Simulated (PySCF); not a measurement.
# C5H14N2Si2: what the fields show

The calculation's input:

```
{"job": {"kind": "nmr", "xc": "PBE0", "basis": "pcSseg-1"}, "charge": 0, "multiplicity": 1}
C      5.511215    -0.084359    -0.671308
C      4.559603    -0.297749     0.030704
Si     3.104802    -0.636535     1.126880
N      1.735768    -0.020901     0.275628
Si     0.088977    -0.104680     0.799869
N     -0.778029     0.579189    -0.514765
C     -2.219119     0.597349    -0.640566
C     -2.870004     0.977361     0.681542
C     -2.764340    -0.745214    -1.135842
H      6.343346     0.102878    -1.288366
H      2.925438    -2.079172     1.301896
H      3.322878     0.028354     2.420803
H      1.933265     0.706054    -0.392696
H     -0.156662    -1.518859     1.121850
H     -0.150405     0.712154     1.995793
H     -0.345354     0.461593    -1.420361
H     -2.472210     1.368583    -1.384220
H     -2.718626     0.189477     1.413732
H     -3.937836     1.126860     0.540860
H     -2.431727     1.894915     1.062151
H     -3.843840    -0.698164    -1.255891
H     -2.319886    -1.007349    -2.093692
H     -2.522005    -1.524799    -0.418047
```

Launched as:

```sh
OMP_NUM_THREADS=1 python probes_run.py task.json out
```

Geometry: GFN2-xTB.

Method: PySCF 2.14.0, PBE0/pcSseg-1, SCF density, gas phase, non-relativistic.

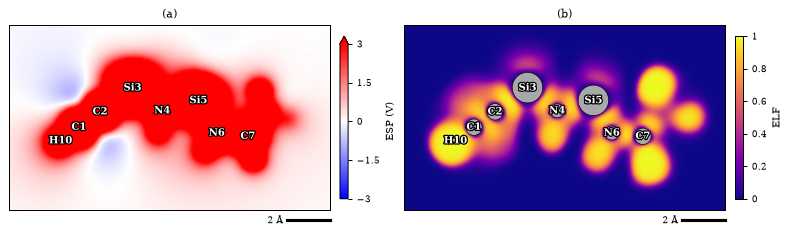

Figure 1. (a) electrostatic potential; (b) electron localisation function on the plane of atoms N4, Si5 and N6. Grey discs cover the atomic cores in the ELF map.

**Read the bonding off the picture.**

- The section cuts through C, Si, N and H sites.
- C–C (1.20 Å): the ELF peaks at about 0.85 between the atoms: a short, multiple covalent bond.
- C–N (1.45 Å): the ELF peaks at about 0.90 between the atoms: localised, covalent bonding.
- Si–N (1.72 Å): the ELF peaks at about 0.90 between the atoms, as expected for a polar covalent bond.
- C–Si (1.85 Å): the ELF peaks at about 0.95 between the atoms (localised, covalent bonding).
- C–H (1.05 Å): the ELF climbs to about 1 towards the hydrogen, as it does in any bond to H: a covalent bond by its length.
- In this plane, outside the dense part of the molecule, the potential is most negative (−0.8 V) near C1.

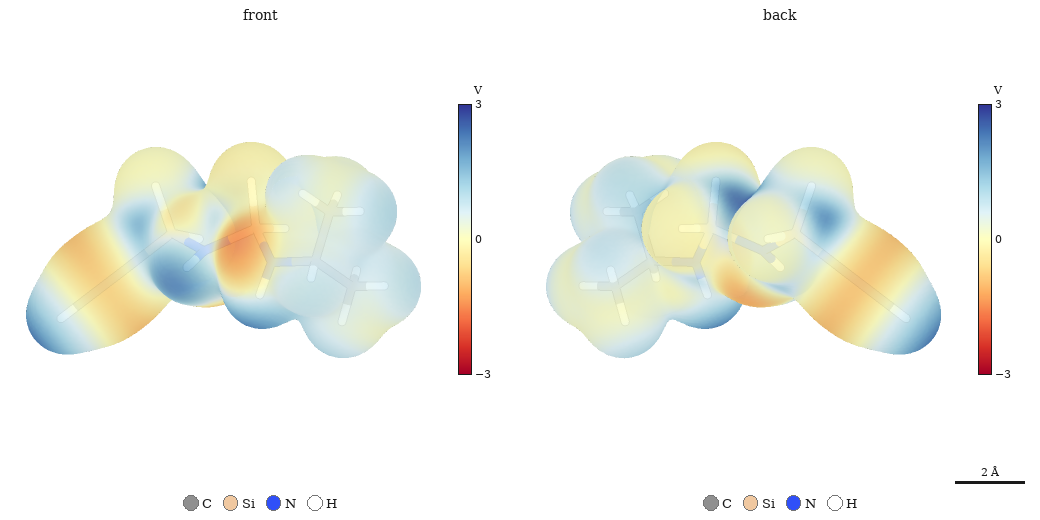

Figure 2. The molecular electrostatic potential painted on the density surface at 0.004 e/bohr³, seen from the front and from behind; red is negative and blue positive.

**Which sites attract a positive test charge, and which a negative one?**

A positive charge is drawn to the negative regions and a negative charge to the positive ones. The most negative region (about −1.3 V, or −30 kcal/mol for a unit charge) lies over N6, the most positive (about +2.3 V, or +53 kcal/mol for a unit charge) over Si3, Si5 and H10. N6 is a likely acceptor of a hydrogen bond.

**How polar is the molecule by this calculation?**

Its dipole moment is 1.75 D.

The PBE0/pcSseg-1 NMR shielding run behind this (23 atoms in its input) took 2.1 min of wall time on one thread of Arm Neoverse N1, with a peak memory of 1 GiB. The host was shared with other jobs, which can slow a run.
